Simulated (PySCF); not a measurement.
# BH8NSi2: core binding energies at several levels of theory

How much do the core binding energies of BH8NSi2 (`BN([SiH3])[SiH3]`) depend on the level of theory, and what does each level cost?

Programs: PySCF 2.14.0, with density-fitted response routines of our own. Each step states its level of theory. These are calculated values for one molecule in the gas phase, unless marked as measured. Atoms count from 0, in the outputs and in this text.

## (1) Starting geometry

12 atoms, charge 0, multiplicity 1; geometry from: GFN2-xTB. The atoms were then displaced at random by about 0.01 Å, so the start is not that level's minimum.

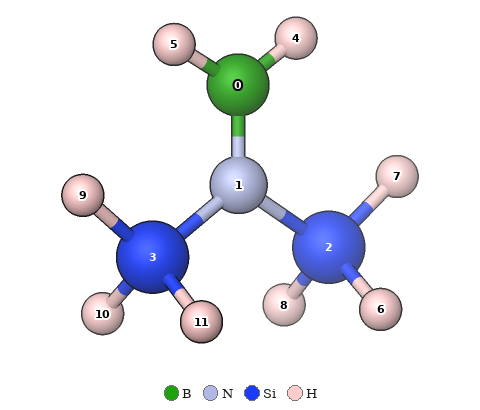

The starting geometry (boron green, nitrogen light blue, silicon blue, hydrogen pink), atoms numbered.

## (2) Geometry optimisation at PBE0-D3(BJ)/def2-SVP

The job: settings as JSON, then the geometry in Å.

```
{"job": {"xc": "PBE0", "basis": "def2-SVP", "d3": "d3bj", "grid": 1, "shake": 0.01, "kind": "geom"}, "charge": 0, "multiplicity": 1}
B     -0.016430     1.664640     0.281320
N     -0.011550     0.294110     0.082640
Si     1.468060    -0.626520     0.156630
Si    -1.425640    -0.629610    -0.256850
H      0.954760     2.264310     0.485550
H     -1.061590     2.267990     0.216060
H      1.348470    -1.614080     1.239000
H      2.608130     0.292690     0.434120
H      1.662010    -1.289080    -1.107630
H     -2.608730     0.265320    -0.242160
H     -1.295960    -1.269680    -1.555100
H     -1.581850    -1.648350     0.801530
```

Run with:

```console
$ OMP_NUM_THREADS=1 python probes_run.py task.json out
```

The driver reads the jobs from task.json and runs them one after another.

The log of the run:

```text
step   0  E = -662.84682545  max force = 0.025265
step   1  E = -662.85334496  max force = 0.003543
step   2  E = -662.85353670  max force = 0.000975
step   3  E = -662.85354004  max force = 0.000888
step   4  E = -662.85354845  max force = 0.000195
optimisation converged
```

It took 18 s on 1 thread of Arm Neoverse V1, shared host; peak memory 0.43 GiB.

Relaxation path:

```csv
step,energy from step 0 (eV),largest force component (eV/Å)
0,0.0000,1.2992
1,-0.1774,0.1822
2,-0.1826,0.0501
3,-0.1827,0.0457
4,-0.1829,0.0100
```

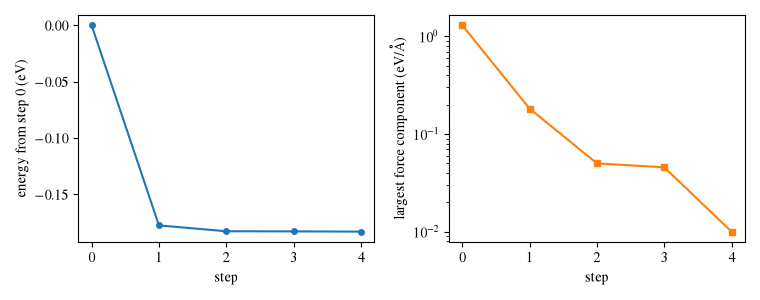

Energy and largest force along the relaxation.

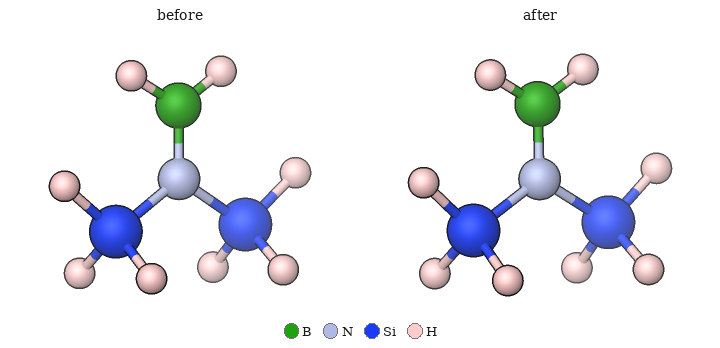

Before and after, at one scale.

Distances of close pairs at the start and the end, largest changes first:

```
   bond  before (Å)  after (Å)  change (Å)
 Si2–H8       1.440      1.494      +0.054
  B0–H4       1.160      1.211      +0.052
 N1–Si3       1.723      1.774      +0.051
Si3–H10       1.453      1.494      +0.041
 N1–Si2       1.744      1.774      +0.030
  B0–N1       1.385      1.414      +0.029
 Si2–H6       1.470      1.494      +0.024
Si3–H11       1.477      1.494      +0.017
```

The end geometry stands in the next job.

| at the end point | value |
| --- | --- |
| point group (found at 0.08 Å tolerance) | C2 |
| rotational constants (GHz, main isotopes) | 6.475, 3.090, 2.199 |
| dipole moment (D) | 0.95 |

## (3) Core holes by ΔSCF: SCAN, X2C

The job: settings as JSON, then the geometry in Å.

```
{"job": {"kind": "xps"}, "charge": 0, "multiplicity": 1}
B     -0.195785     1.382767    -0.000060
N     -0.160064    -0.017418    -0.194685
Si     1.378928    -0.896540    -0.111681
Si    -1.652628    -0.916874    -0.526595
H      0.829797     1.987179     0.224152
H     -1.252099     1.973566    -0.056262
H      1.308895    -1.922239     0.972781
H      2.480029     0.066719     0.154897
H      1.612420    -1.612037    -1.402462
H     -2.805044     0.022449    -0.497595
H     -1.551735    -1.577507    -1.863003
H     -1.823833    -1.987897     0.501437
```

Method: delta-SCF UKS SCAN, pcX-2 on the ionised atom, pcseg-1 elsewhere, spin-free X2C.

The log of the run:

```text
ground state, core basis on atom 0 (B), 135 functions
  cycle   1  E = -664.45681116  |g| = 4.34e-01
  cycle   2  E = -664.36642992  |g| = 7.43e-01
  cycle   3  E = -664.49900170  |g| = 1.07e-01
  cycle   4  E = -664.50196892  |g| = 3.48e-02
  cycle   5  E = -664.50233278  |g| = 5.16e-03
  cycle   6  E = -664.50234265  |g| = 1.39e-03
  cycle   7  E = -664.50234244  |g| = 2.59e-04
  E(ground) = -664.57086169 Eh
hole in B 1s of atom 0
  cycle   1  E = -656.89229866  |g| = 1.16e+00
  cycle   2  E = -655.37192058  |g| = 1.80e+00
  cycle   3  E = -657.18632241  |g| = 4.02e-01
  cycle   4  E = -657.29639673  |g| = 1.43e-01
  cycle   5  E = -657.30360544  |g| = 1.13e-01
  cycle   6  E = -657.30967280  |g| = 3.35e-02
  cycle   7  E = -657.31048649  |g| = 1.18e-02
  cycle   8  E = -657.31081499  |g| = 9.72e-03
  cycle   9  E = -657.31110782  |g| = 5.95e-03
  cycle  10  E = -657.31119299  |g| = 2.38e-03
  cycle  11  E = -657.31121989  |g| = 9.15e-04
  cycle  12  E = -657.31122208  |g| = 3.44e-04
  E(ion) = -657.37933454 Eh   <S^2> = 0.9095   hole on atom = 1.000   binding energy = 195.691 eV
ground state, core basis on atom 1 (N), 135 functions
  cycle   1  E = -664.52563121  |g| = 7.24e-02
  cycle   2  E = -664.52553717  |g| = 2.49e-02
  cycle   3  E = -664.52528222  |g| = 4.22e-02
  cycle   4  E = -664.52569290  |g| = 3.05e-03
  cycle   5  E = -664.52569459  |g| = 4.31e-04
  E(ground) = -664.59061186 Eh
hole in N 1s of atom 1
  cycle   1  E = -648.93429044  |g| = 1.87e+00
  cycle   2  E = -648.08704253  |g| = 2.19e+00
  cycle   3  E = -649.59807206  |g| = 4.21e-01
  cycle   4  E = -649.65904432  |g| = 1.12e-01
  cycle   5  E = -649.66442972  |g| = 1.85e-02
  cycle   6  E = -649.66461012  |g| = 6.40e-03
  cycle   7  E = -649.66463586  |g| = 1.37e-03
  cycle   8  E = -649.66463689  |g| = 4.53e-04
  E(ion) = -649.72721938 Eh   <S^2> = 0.7673   hole on atom = 1.000   binding energy = 404.454 eV
ground state, core basis on atom 2 (Si), 146 functions
  cycle   1  E = -664.60657102  |g| = 2.88e-01
  cycle   2  E = -664.60642786  |g| = 5.55e-02
  cycle   3  E = -664.60565482  |g| = 7.50e-02
  cycle   4  E = -664.60680718  |g| = 1.75e-02
  cycle   5  E = -664.60687557  |g| = 1.43e-03
  cycle   6  E = -664.60687642  |g| = 1.84e-04
  E(ground) = -664.63184209 Eh
hole in Si 1s of atom 2
  cycle   1  E = -595.66134573  |g| = 4.35e+00
  cycle   2  E = -595.60445224  |g| = 2.19e+00
  cycle   3  E = -596.31607211  |g| = 7.83e-01
  cycle   4  E = -596.68217540  |g| = 2.40e-01
  cycle   5  E = -596.71251106  |g| = 8.90e-02
  cycle   6  E = -596.71488873  |g| = 5.35e-02
  cycle   7  E = -596.71609557  |g| = 1.61e-02
  cycle   8  E = -596.71623597  |g| = 2.89e-03
  cycle   9  E = -596.71624247  |g| = 7.01e-04
  cycle  10  E = -596.71624285  |g| = 1.58e-04
  E(ion) = -596.74910517 Eh   <S^2> = 0.7523   hole on atom = 1.000   binding energy = 1847.183 eV
hole in Si 2p of atom 2
  cycle   1  E = -660.32063394  |g| = 1.23e+00
  cycle   2  E = -660.16410035  |g| = 1.10e+00
  cycle   3  E = -660.60172003  |g| = 2.44e-01
  cycle   4  E = -660.63789296  |g| = 8.68e-02
  cycle   5  E = -660.64070516  |g| = 5.24e-02
  cycle   6  E = -660.64201980  |g| = 1.40e-02
  cycle   7  E = -660.64210961  |g| = 2.97e-03
  cycle   8  E = -660.64211378  |g| = 6.73e-04
  cycle   9  E = -660.64211523  |g| = 1.35e-04
  E(ion) = -660.67877724 Eh   <S^2> = 0.7518   hole on atom = 1.002   binding energy = 107.568 eV
  2p3/2 = 107.337 eV   2p1/2 = 107.961 eV
```

It took 21 s on 1 thread of Arm Neoverse V1, shared host; peak memory 0.52 GiB.

The holes in one table. −ε is the ground-state orbital energy:

```
       hole  stands for                 environment  ΔSCF (eV; 2p as the shell's mean)  −ε (eV)   ⟨S²⟩
  B1s on B0          B0      boron bonded to N, 2 H                  195.69 (doubtful)    180.2  0.909
  N1s on N1          N1  nitrogen bonded to B, 2 Si                             404.45    386.1  0.767
Si1s on Si2    Si2, Si3    silicon bonded to N, 3 H                            1847.18   1793.9  0.752
Si2p on Si2    Si2, Si3    silicon bonded to N, 3 H                             107.54     96.7  0.752
```

Each hole run stands for the others of its class of like atoms.

Doubtful: the ion did not converge, its hole moved, or its ⟨S²⟩ is well above 0.75.

With the spin-orbit splitting: Si2 2p3/2 107.34, 2p1/2 107.96 eV. The table gives each 2p level as the mean over the whole 2p shell (two parts 2p3/2, one part 2p1/2), which differs a little from the single hole in the log.

## (4) Core-electron binding energies: B3LYP, X2C

Same as in step 3 but for these lines:

```diff
@@ -1,2 +1,2 @@
-{"job": {"kind": "xps"}, "charge": 0, "multiplicity": 1}
+{"job": {"kind": "xps", "xc": "B3LYP"}, "charge": 0, "multiplicity": 1}
 B     -0.195785     1.382767    -0.000060
```

Level: delta-SCF UKS B3LYP, pcX-2 on the ionised atom, pcseg-1 elsewhere, spin-free X2C.

The log of the run:

```text
ground state, core basis on atom 0 (B), 135 functions
  cycle   1  E = -664.57737761  |g| = 3.84e-01
  cycle   2  E = -664.53281614  |g| = 5.87e-01
  cycle   3  E = -664.61009206  |g| = 8.32e-02
  cycle   4  E = -664.61175623  |g| = 2.39e-02
  cycle   5  E = -664.61192827  |g| = 3.23e-03
  cycle   6  E = -664.61193266  |g| = 5.91e-04
  cycle   7  E = -664.61193114  |g| = 6.22e-05
  E(ground) = -664.61224357 Eh
hole in B 1s of atom 0
  cycle   1  E = -656.98765333  |g| = 1.16e+00
  cycle   2  E = -655.72258058  |g| = 1.72e+00
  cycle   3  E = -657.30882766  |g| = 3.71e-01
  cycle   4  E = -657.39643073  |g| = 1.53e-01
  cycle   5  E = -657.40204720  |g| = 1.20e-01
  cycle   6  E = -657.40864156  |g| = 1.73e-02
  cycle   7  E = -657.40884847  |g| = 5.90e-03
  cycle   8  E = -657.40894348  |g| = 2.80e-03
  cycle   9  E = -657.40900165  |g| = 1.16e-03
  cycle  10  E = -657.40900761  |g| = 2.10e-04
  E(ion) = -657.40938980 Eh   <S^2> = 0.7921   hole on atom = 1.000   binding energy = 196.000 eV
ground state, core basis on atom 1 (N), 135 functions
  cycle   1  E = -664.63047757  |g| = 5.62e-02
  cycle   2  E = -664.63016442  |g| = 4.68e-02
  cycle   3  E = -664.63045430  |g| = 3.03e-02
  cycle   4  E = -664.63064378  |g| = 2.24e-03
  cycle   5  E = -664.63064343  |g| = 2.90e-04
  E(ground) = -664.63088451 Eh
hole in N 1s of atom 1
  cycle   1  E = -649.05395532  |g| = 1.88e+00
  cycle   2  E = -648.37008881  |g| = 2.13e+00
  cycle   3  E = -649.73730258  |g| = 3.24e-01
  cycle   4  E = -649.77314329  |g| = 7.36e-02
  cycle   5  E = -649.77525310  |g| = 9.32e-03
  cycle   6  E = -649.77530071  |g| = 2.35e-03
  cycle   7  E = -649.77530408  |g| = 5.31e-04
  cycle   8  E = -649.77530515  |g| = 1.13e-04
  E(ion) = -649.77550600 Eh   <S^2> = 0.7595   hole on atom = 1.000   binding energy = 404.235 eV
ground state, core basis on atom 2 (Si), 146 functions
  cycle   1  E = -664.68608744  |g| = 1.70e-01
  cycle   2  E = -664.68557572  |g| = 7.65e-02
  cycle   3  E = -664.68531856  |g| = 7.75e-02
  cycle   4  E = -664.68659470  |g| = 1.15e-02
  cycle   5  E = -664.68661977  |g| = 8.16e-04
  cycle   6  E = -664.68662019  |g| = 1.16e-04
  E(ground) = -664.68667040 Eh
hole in Si 1s of atom 2
  cycle   1  E = -595.77884397  |g| = 4.39e+00
  cycle   2  E = -596.10380329  |g| = 2.01e+00
  cycle   3  E = -596.68088265  |g| = 5.68e-01
  cycle   4  E = -596.82837486  |g| = 2.12e-01
  cycle   5  E = -596.84862875  |g| = 9.41e-02
  cycle   6  E = -596.85264705  |g| = 1.61e-02
  cycle   7  E = -596.85276108  |g| = 3.78e-03
  cycle   8  E = -596.85276954  |g| = 5.31e-04
  cycle   9  E = -596.85276933  |g| = 1.59e-04
  E(ion) = -596.85288501 Eh   <S^2> = 0.7518   hole on atom = 1.000   binding energy = 1845.851 eV
hole in Si 2p of atom 2
  cycle   1  E = -660.40837468  |g| = 1.22e+00
  cycle   2  E = -660.42379197  |g| = 9.69e-01
  cycle   3  E = -660.71830171  |g| = 1.61e-01
  cycle   4  E = -660.73091391  |g| = 7.78e-02
  cycle   5  E = -660.73313987  |g| = 3.99e-02
  cycle   6  E = -660.73388275  |g| = 4.26e-03
  cycle   7  E = -660.73389403  |g| = 7.23e-04
  cycle   8  E = -660.73389409  |g| = 2.86e-04
  E(ion) = -660.73400272 Eh   <S^2> = 0.7522   hole on atom = 1.002   binding energy = 107.558 eV
  2p3/2 = 107.329 eV   2p1/2 = 107.948 eV
```

Run time: 22 s. Hardware: 1 thread of Arm Neoverse V1, shared host; peak memory 0.59 GiB.

The holes in one table. −ε is the ground-state orbital energy:

| hole | stands for | environment | ΔSCF (eV; 2p as the shell's mean) | −ε (eV) | ⟨S²⟩ |
| --- | --- | --- | --- | --- | --- |
| B1s on B0 | B0 | boron bonded to N, 2 H | 196.00 | 183.8 | 0.792 |
| N1s on N1 | N1 | nitrogen bonded to B, 2 Si | 404.24 | 389.7 | 0.760 |
| Si1s on Si2 | Si2, Si3 | silicon bonded to N, 3 H | 1845.85 | 1803.4 | 0.752 |
| Si2p on Si2 | Si2, Si3 | silicon bonded to N, 3 H | 107.54 | 99.3 | 0.752 |

Each hole run stands for the others of its class of like atoms.

With the spin-orbit splitting: Si2 2p3/2 107.33, 2p1/2 107.95 eV. The table gives each 2p level as the mean over the whole 2p shell (two parts 2p3/2, one part 2p1/2), which differs a little from the single hole in the log.

## (5) X-ray photoelectron lines: PBE0, X2C

Same as in step 4 but for these lines:

```diff
@@ -1,2 +1,2 @@
-{"job": {"kind": "xps", "xc": "B3LYP"}, "charge": 0, "multiplicity": 1}
+{"job": {"kind": "xps", "xc": "PBE0"}, "charge": 0, "multiplicity": 1}
 B     -0.195785     1.382767    -0.000060
```

Level: delta-SCF UKS PBE0, pcX-2 on the ionised atom, pcseg-1 elsewhere, spin-free X2C.

The log of the run:

```text
ground state, core basis on atom 0 (B), 135 functions
  cycle   1  E = -664.17097372  |g| = 3.18e-01
  cycle   2  E = -664.15119193  |g| = 4.38e-01
  cycle   3  E = -664.19446194  |g| = 6.56e-02
  cycle   4  E = -664.19545123  |g| = 2.02e-02
  cycle   5  E = -664.19557271  |g| = 2.26e-03
  cycle   6  E = -664.19557387  |g| = 3.82e-04
  E(ground) = -664.19591911 Eh
hole in B 1s of atom 0
  cycle   1  E = -656.59626739  |g| = 1.16e+00
  cycle   2  E = -655.51543823  |g| = 1.61e+00
  cycle   3  E = -656.91908274  |g| = 3.67e-01
  cycle   4  E = -657.00423988  |g| = 1.56e-01
  cycle   5  E = -657.01157717  |g| = 1.03e-01
  cycle   6  E = -657.01661717  |g| = 1.65e-02
  cycle   7  E = -657.01688900  |g| = 7.55e-03
  cycle   8  E = -657.01709833  |g| = 4.20e-03
  cycle   9  E = -657.01725598  |g| = 1.44e-03
  cycle  10  E = -657.01726576  |g| = 3.80e-04
  E(ion) = -657.01767773 Eh   <S^2> = 0.8289   hole on atom = 1.000   binding energy = 195.330 eV
ground state, core basis on atom 1 (N), 135 functions
  cycle   1  E = -664.21499824  |g| = 7.45e-02
  cycle   2  E = -664.21478412  |g| = 4.01e-02
  cycle   3  E = -664.21479278  |g| = 4.04e-02
  cycle   4  E = -664.21513964  |g| = 1.16e-03
  cycle   5  E = -664.21513891  |g| = 1.79e-04
  E(ground) = -664.21536856 Eh
hole in N 1s of atom 1
  cycle   1  E = -648.64906367  |g| = 1.88e+00
  cycle   2  E = -648.10061820  |g| = 2.02e+00
  cycle   3  E = -649.33838766  |g| = 3.09e-01
  cycle   4  E = -649.37166330  |g| = 6.63e-02
  cycle   5  E = -649.37338420  |g| = 8.07e-03
  cycle   6  E = -649.37342197  |g| = 2.36e-03
  cycle   7  E = -649.37342616  |g| = 6.16e-04
  cycle   8  E = -649.37342766  |g| = 1.28e-04
  E(ion) = -649.37363662 Eh   <S^2> = 0.7620   hole on atom = 1.000   binding energy = 403.864 eV
ground state, core basis on atom 2 (Si), 146 functions
  cycle   1  E = -664.26974557  |g| = 2.12e-01
  cycle   2  E = -664.26928242  |g| = 6.93e-02
  cycle   3  E = -664.26865694  |g| = 8.44e-02
  cycle   4  E = -664.27020036  |g| = 7.77e-03
  cycle   5  E = -664.27021066  |g| = 5.19e-04
  cycle   6  E = -664.27021118  |g| = 9.63e-05
  E(ground) = -664.27028676 Eh
hole in Si 1s of atom 2
  cycle   1  E = -595.39420309  |g| = 4.38e+00
  cycle   2  E = -595.85035653  |g| = 1.87e+00
  cycle   3  E = -596.34448888  |g| = 4.89e-01
  cycle   4  E = -596.45097670  |g| = 1.79e-01
  cycle   5  E = -596.46577443  |g| = 7.34e-02
  cycle   6  E = -596.46824576  |g| = 1.16e-02
  cycle   7  E = -596.46830724  |g| = 2.65e-03
  cycle   8  E = -596.46831119  |g| = 4.30e-04
  E(ion) = -596.46845295 Eh   <S^2> = 0.7519   hole on atom = 1.000   binding energy = 1844.982 eV
hole in Si 2p of atom 2
  cycle   1  E = -660.00549618  |g| = 1.22e+00
  cycle   2  E = -660.07423578  |g| = 8.88e-01
  cycle   3  E = -660.31847981  |g| = 1.42e-01
  cycle   4  E = -660.32834794  |g| = 6.41e-02
  cycle   5  E = -660.32990336  |g| = 3.24e-02
  cycle   6  E = -660.33039214  |g| = 3.37e-03
  cycle   7  E = -660.33039943  |g| = 7.21e-04
  cycle   8  E = -660.33039881  |g| = 2.91e-04
  E(ion) = -660.33053203 Eh   <S^2> = 0.7527   hole on atom = 1.002   binding energy = 107.206 eV
  2p3/2 = 106.978 eV   2p1/2 = 107.594 eV
```

It took 22 s on 1 thread of Arm Neoverse V1, shared host; peak memory 0.62 GiB.

Binding energies by hole, beside the orbital energy of the ground state; the difference holds orbital relaxation and, for a density functional, its self-interaction error:

| hole | stands for | environment | ΔSCF (eV; 2p as the shell's mean) | −ε (eV) | ⟨S²⟩ |
| --- | --- | --- | --- | --- | --- |
| B1s on B0 | B0 | boron bonded to N, 2 H | 195.33 | 184.7 | 0.829 |
| N1s on N1 | N1 | nitrogen bonded to B, 2 Si | 403.86 | 391.7 | 0.762 |
| Si1s on Si2 | Si2, Si3 | silicon bonded to N, 3 H | 1844.98 | 1807.2 | 0.752 |
| Si2p on Si2 | Si2, Si3 | silicon bonded to N, 3 H | 107.18 | 100.0 | 0.753 |

Each hole run stands for the others of its class of like atoms.

With the spin-orbit splitting: Si2 2p3/2 106.98, 2p1/2 107.59 eV. The table gives each 2p level as the mean over the whole 2p shell (two parts 2p3/2, one part 2p1/2), which differs a little from the single hole in the log.

## (6) Core-electron binding energies: PBE, X2C

Same as in step 5 but for these lines:

```diff
@@ -1,2 +1,2 @@
-{"job": {"kind": "xps", "xc": "PBE0"}, "charge": 0, "multiplicity": 1}
+{"job": {"kind": "xps", "xc": "PBE"}, "charge": 0, "multiplicity": 1}
 B     -0.195785     1.382767    -0.000060
```

With the program's defaults for keys left out, this is: delta-SCF UKS PBE, pcX-2 on the ionised atom, pcseg-1 elsewhere, spin-free X2C.

The log of the run:

```text
ground state, core basis on atom 0 (B), 135 functions
  cycle   1  E = -664.07814190  |g| = 4.17e-01
  cycle   2  E = -663.96474942  |g| = 8.09e-01
  cycle   3  E = -664.11837545  |g| = 1.35e-01
  cycle   4  E = -664.12286605  |g| = 4.23e-02
  cycle   5  E = -664.12342457  |g| = 5.61e-03
  cycle   6  E = -664.12343373  |g| = 1.47e-03
  cycle   7  E = -664.12343555  |g| = 1.85e-04
  E(ground) = -664.12386961 Eh
hole in B 1s of atom 0
  cycle   1  E = -656.53570827  |g| = 1.17e+00
  cycle   2  E = -654.72809543  |g| = 1.96e+00
  cycle   3  E = -656.83173755  |g| = 4.20e-01
  cycle   4  E = -656.94548043  |g| = 1.55e-01
  cycle   5  E = -656.96240424  |g| = 2.94e-02
  cycle   6  E = -656.96279565  |g| = 2.51e-02
  cycle   7  E = -656.96308964  |g| = 1.00e-02
  cycle   8  E = -656.96315642  |g| = 2.51e-03
  cycle   9  E = -656.96317317  |g| = 1.03e-03
  cycle  10  E = -656.96317567  |g| = 2.37e-04
  E(ion) = -656.96368226 Eh   <S^2> = 0.8071   hole on atom = 1.000   binding energy = 194.839 eV
ground state, core basis on atom 1 (N), 135 functions
  cycle   1  E = -664.14183472  |g| = 9.36e-02
  cycle   2  E = -664.14085237  |g| = 7.37e-02
  cycle   3  E = -664.14076183  |g| = 7.79e-02
  cycle   4  E = -664.14206676  |g| = 5.86e-03
  cycle   5  E = -664.14207805  |g| = 7.59e-04
  cycle   6  E = -664.14208032  |g| = 1.49e-04
  E(ground) = -664.14238140 Eh
hole in N 1s of atom 1
  cycle   1  E = -648.58489103  |g| = 1.90e+00
  cycle   2  E = -647.33726655  |g| = 2.45e+00
  cycle   3  E = -649.23002169  |g| = 4.45e-01
  cycle   4  E = -649.29788964  |g| = 1.60e-01
  cycle   5  E = -649.30948845  |g| = 2.16e-02
  cycle   6  E = -649.30975706  |g| = 4.62e-03
  cycle   7  E = -649.30976777  |g| = 6.63e-04
  cycle   8  E = -649.30976748  |g| = 2.29e-04
  E(ion) = -649.31002074 Eh   <S^2> = 0.7598   hole on atom = 1.000   binding energy = 403.609 eV
ground state, core basis on atom 2 (Si), 146 functions
  cycle   1  E = -664.19766797  |g| = 2.71e-01
  cycle   2  E = -664.19604203  |g| = 1.08e-01
  cycle   3  E = -664.19142941  |g| = 1.75e-01
  cycle   4  E = -664.19820795  |g| = 2.09e-02
  cycle   5  E = -664.19830036  |g| = 2.23e-03
  cycle   6  E = -664.19830096  |g| = 4.57e-04
  E(ground) = -664.19839036 Eh
hole in Si 1s of atom 2
  cycle   1  E = -595.35442508  |g| = 4.42e+00
  cycle   2  E = -594.41117467  |g| = 2.61e+00
  cycle   3  E = -595.10800548  |g| = 1.39e+00
  cycle   4  E = -596.28278481  |g| = 5.68e-01
  cycle   5  E = -596.32458452  |g| = 4.86e-01
  cycle   6  E = -596.43239557  |g| = 1.02e-01
  cycle   7  E = -596.43812812  |g| = 2.05e-02
  cycle   8  E = -596.43839905  |g| = 4.34e-03
  cycle   9  E = -596.43841185  |g| = 8.15e-04
  cycle  10  E = -596.43841475  |g| = 2.26e-04
  E(ion) = -596.43859033 Eh   <S^2> = 0.7515   hole on atom = 1.000   binding energy = 1843.838 eV
hole in Si 2p of atom 2
  cycle   1  E = -659.94129492  |g| = 1.23e+00
  cycle   2  E = -659.35064848  |g| = 1.43e+00
  cycle   3  E = -660.17223931  |g| = 3.64e-01
  cycle   4  E = -660.26009460  |g| = 1.28e-01
  cycle   5  E = -660.26639886  |g| = 8.36e-02
  cycle   6  E = -660.26927730  |g| = 3.11e-02
  cycle   7  E = -660.26976628  |g| = 3.15e-03
  cycle   8  E = -660.26977312  |g| = 1.08e-03
  cycle   9  E = -660.26977321  |g| = 1.89e-04
  E(ion) = -660.26993651 Eh   <S^2> = 0.7517   hole on atom = 1.002   binding energy = 106.899 eV
  2p3/2 = 106.661 eV   2p1/2 = 107.285 eV
```

It took 13 s on 1 thread of Arm Neoverse V1, shared host; peak memory 0.55 GiB.

Binding energies by hole, beside the orbital energy of the ground state; the difference holds orbital relaxation and, for a density functional, its self-interaction error:

```csv
hole,stands for,environment,ΔSCF (eV; 2p as the shell's mean),−ε (eV),⟨S²⟩
B1s on B0,B0,"boron bonded to N, 2 H",194.84,177.1,0.807
N1s on N1,N1,"nitrogen bonded to B, 2 Si",403.61,380.9,0.760
Si1s on Si2,"Si2, Si3","silicon bonded to N, 3 H",1843.84,1784.0,0.751
Si2p on Si2,"Si2, Si3","silicon bonded to N, 3 H",106.87,94.6,0.752
```

Each hole run stands for the others of its class of like atoms.

With the spin-orbit splitting: Si2 2p3/2 106.66, 2p1/2 107.28 eV. The table gives each 2p level as the mean over the whole 2p shell (two parts 2p3/2, one part 2p1/2), which differs a little from the single hole in the log.

(Continued in part 2 of 2.)
